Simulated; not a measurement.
# Transmission: C chain with one Mg atom in line

The transmission of a C chain with one Mg atom in line, at zero bias (PBE). The grey steps count the channels that the perfect lead has open at each energy, the most that could pass. The atoms stand where they were built, without relaxation. Both spins are treated alike.

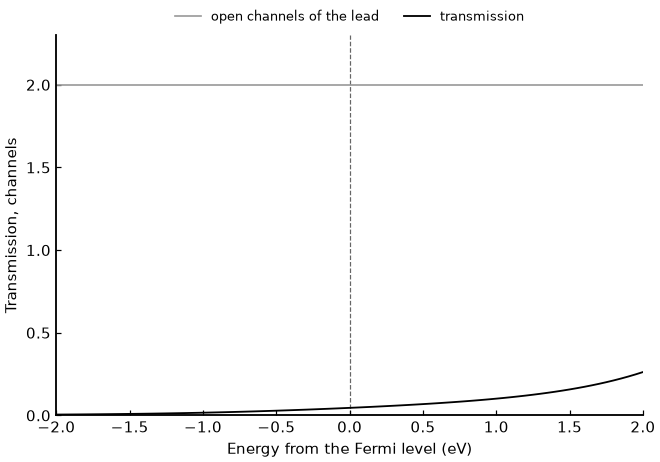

At the Fermi level the lead offers two channels for each spin, of which 0.0456 gets through. That makes a conductance of 0.0456 G₀ (G₀ = 2e²/h). The leads are straight, evenly spaced chains, which a free chain of such atoms needn't be.

Values given without a source come from calculations.

Measured cost: 42 s on 2 threads of Intel Xeon Platinum 8175M at 2.50GHz (Skylake/Cascade Lake), shared host (SCF and transmission, PBE, MgC12, 13 atoms, k-mesh 1×1×4, cutoff 420 eV).
